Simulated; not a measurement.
**WS$_{2}$Cl (slab): density, localisation and related maps**

Input file:

```
crystal:
  lattice:
    - [3.1595943651, 0.0, 0.0]
    - [-1.5797971825, 2.7362889858, 0.0]
    - [0.0, 0.0, 18.6518813475]
  atoms:
    - { symbol: W, position: [0.0, 0.0, 0.2989478954] }
    - { symbol: S, position: [0.3333333333, 0.6666666667, 0.3834402125] }
    - { symbol: S, position: [0.3333333333, 0.6666666667, 0.2144555783] }
    - { symbol: Cl, position: [1.0, 1.0, 0.4842343343], spin: 1.0 }
basis:
  ecutwfc: 420
kpoints:
  mp_grid: { grid: [9, 9, 1] }
hamiltonian:
  xc: pbe
  pseudopotentials: { kind: paw, paw: { folder: soft_1 } }
  dispersion: d3bj
scf:
  occupations: { method: gaussian, width: 0.05 }
output:
  forces: true
  eigenvalues: true
  populations: true
  write_density: true
  write_potential: true
  elf: true
  volumetric_format: npy
magnetization:
  spin_polarized: true
relax:
  adjacent_minimum: "off"
  f_tol: 0.025
  max_steps: 16
  constraints: [{ sites: [0, 1, 2] }, { sites: [3], fix: xy }]
efield:
  axis: 3
  dipole_correction: true
  ramp_width: 0.04
```

Command:

```sh
dft run input.yaml --threads 1 --pin off --max-ram 3072MiB --backend cpu --events-out ev --progress --plain --runs-dir out
```

The fields are those of the run's last geometry, not of the input's.

A point of a scan over the structure, not its minimum; PAW files of the earlier set (soft_1); the program warned that a starting moment wasn't kept; spin-polarised.

Level of theory: DFT PBE+D3(BJ), scalar-relativistic, plane waves, PAW.

In a PAW calculation such maps are meaningful between the atoms, not at the nuclei.

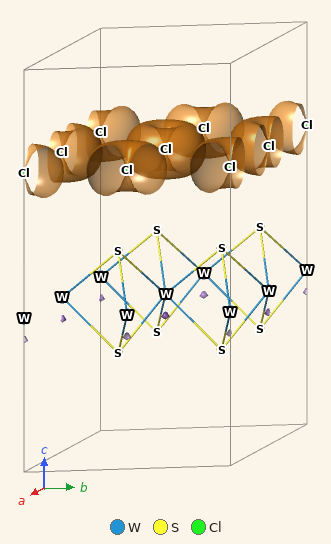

Figure 1. Isosurfaces of the spin density (up minus down) at +0.015 (orange) and −0.015 e/Å³ (purple), seen at an oblique angle. Sticks mark near contacts.

Where is the spin, and how is it ordered?

The spin density sits on Cl: +0.3 μB in one cell of 4 atoms: a single local moment. The cell of the calculation (4 atoms) carries 0.3 μB of net spin moment.

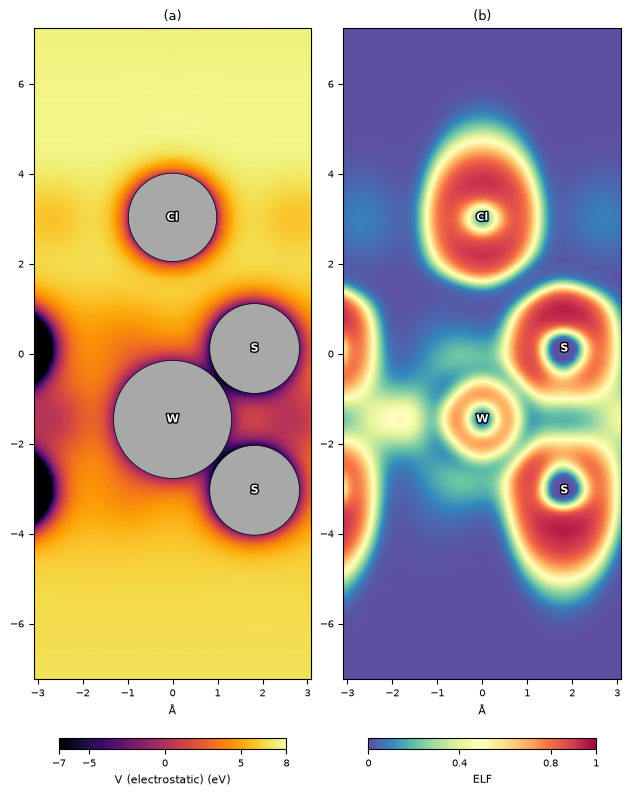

Figure 2. (a) electrostatic potential energy of an electron; (b) electron localisation function on the (110) plane of the calculation cell, a cut from vacuum to vacuum. Grey discs cover the atomic cores in the potential map.

Interpret the plot.

The plane passes through W, S and Cl nuclei. W–S (2.41 Å): the ELF peaks at about 0.85 in the valence shell of S, 0.8 Å from its nucleus, and is about 0.50 at the midpoint. The features right at W lie inside the PAW spheres, where the map follows smoothed inner orbitals and isn't to be read closely.

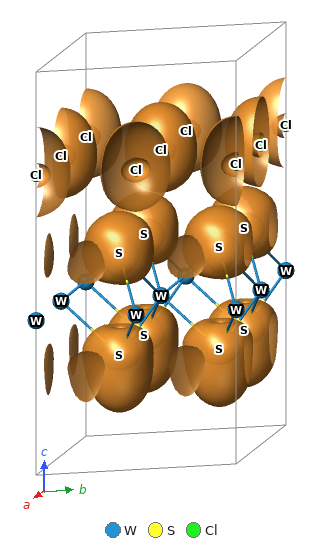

Figure 3. Isosurface of the electron localisation function at 0.7 (orange), seen slightly off an axis. Only the valence region is drawn (cores and ρ < 0.01 e/Å³ removed). Sticks mark near contacts.

What do the ELF domains correspond to?

The surface consists of one region wrapped around Cl (its valence shell) and two regions wrapped around S (the valence shell of each), counted in one cell of 4 atoms. Counts are for one cell; the picture repeats the cell along the surface. Along the contacts the grid gives the following. Cl–Cl (3.16 Å): the ELF is about 0.10 at the midpoint: no shared electron pair shows on this line.

Does the calculation make it a metal, or give it a gap?

It is metallic or semimetallic at this level of theory: no gap opens.

The PBE+D3(BJ) relaxation behind this (4 atoms in its input) took 99 s of wall time on one thread of Arm Neoverse V2, with a peak memory of 0.41 GiB. The host was shared, and the program was a development build.
